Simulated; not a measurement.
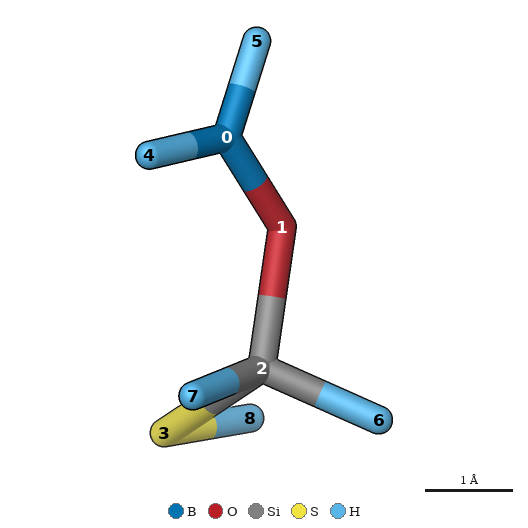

The structure as it stands in the input. Atoms are numbered from 0, in the order of the input.

The calculation was set up as follows.

```yaml
crystal:
  periodic: [false, false, false]
  atoms:
    - {symbol: B, position_ang: [-0.559157, 1.628196, 0.662607]}
    - {symbol: O, position_ang: [0.288449, 0.812171, 0.001904]}
    - {symbol: Si, position_ang: [0.503661, -0.827346, 0.073670]}
    - {symbol: S, position_ang: [-0.511207, -1.830445, -1.496868]}
    - {symbol: H, position_ang: [-1.296519, 1.178357, 1.500696]}
    - {symbol: H, position_ang: [-0.542821, 2.795125, 0.391991]}
    - {symbol: H, position_ang: [1.962434, -1.045272, -0.019958]}
    - {symbol: H, position_ang: [-0.077632, -1.367657, 1.324584]}
    - {symbol: H, position_ang: [0.321292, -1.389329, -2.455625]}
basis:
  gaussian: {orbitals: "6-31G*"}
hamiltonian: {xc: {name: revPBE}, dispersion: d3bjatm}
md: {timestep: 0.5 fs, n_steps: 30, ensemble: nvt_nose_hoover, temperature: 300, initial_velocities: maxwell_boltzmann, seed: 558}
```

It was started with:

```sh
dft run in.yaml --threads 2 --pin off --events-out ev --progress --plain --max-ram 4352MiB
```

Result (its end):

```
mean field -21514.34523330 eV, -790.6376043768 hartree, gradient 1.9e-5 eV, S^2 0.000000; 1 other end points of the search recorded, 0 dependent functions left out
the calculation of the forces begins
reference -21514.34527853 eV, -790.6376060389 hartree; 24, 24 occupied and 54, 54 virtual orbitals, 920 factors
md step    30: t =    15.00 fs  T =   199.3 K  F+E_penalty+E_count = -21514.79542083 eV  E_kin = 0.180320 eV  conserved = -21514.61643949 eV  (26 SCF iters)
Total energy: -21514.79546606 eV, -790.6541501257 hartree
Atom 0 at    -0.626573     1.654025     0.659079 Å, force     0.968097     0.216883    -1.077597 eV/Å
Atom 1 at     0.316956     0.837774     0.004732 Å, force    -0.545617     0.354004     0.527774 eV/Å
Atom 2 at     0.539211    -0.863650     0.069607 Å, force    -0.560383     0.879061     0.686333 eV/Å
Atom 3 at    -0.525478    -1.824214    -1.492183 Å, force     0.117053    -0.040371    -0.616119 eV/Å
Atom 4 at    -1.443856     1.164662     1.421410 Å, force     0.183446     0.161939    -0.105147 eV/Å
Atom 5 at    -0.546539     2.888721     0.346253 Å, force    -0.195934    -1.263603     0.475890 eV/Å
Atom 6 at     1.987226    -1.144889     0.121961 Å, force     0.338093     0.079052    -0.237805 eV/Å
Atom 7 at    -0.099144    -1.364724     1.311430 Å, force    -0.117003    -0.202836     0.177197 eV/Å
Atom 8 at     0.203007    -1.242559    -2.502230 Å, force    -0.187752    -0.184129     0.169475 eV/Å
Dipole moment:     0.211538    -0.098978    -0.039502 e Å
```

Self-consistency was reached.

The calculation behind this (9 atoms in its input) needed 49 s on 2 threads of Intel Xeon Platinum 8175M. The host was shared with other jobs. The program was a development build.
